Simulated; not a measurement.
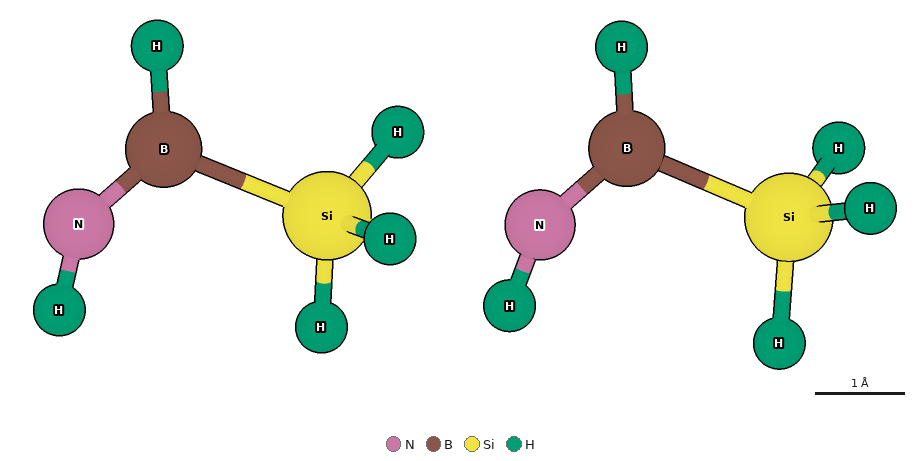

Two geometries of BSiNH$_{5}$ (multiplicity 2), drawn at one scale. One is the start of a relaxation, the other its converged end. Style: ball-and-stick. Shown at a tilt.

All numbers below come from UKS PBE0-D4/def2-TZVP. Settings: force threshold 0.005 eV/Å; at most 200 steps.

Which geometry has the lower energy?

The right one is the relaxed one. The largest moves after the best rigid fit, 0.47 Å, are those of H atoms. Largest moves by element: H 0.47 Å, N 0.19 Å, B 0.14 Å, Si 0.04 Å. Near-neighbour distances that change, for instance: B–H 1.171 → 1.201 Å, B–Si 2.040 → 2.059 Å, H–Si 1.468 → 1.486 Å, B–N 1.300 → 1.314 Å. Bond angles that change, for instance: B–N–H 143.5° → 151.3°, N–B–Si 117.7° → 113.3°, Si–B–H 115.4° → 118.7°. Among other motions, groups turn about B–Si by about 35°. After 12 geometry steps the energy has fallen by 1.84 kcal/mol. The largest force component goes from 0.58 to 0.0042 eV/Å. The run took 16 s on 2 threads of AMD EPYC 9R45 96-Core (shared host).
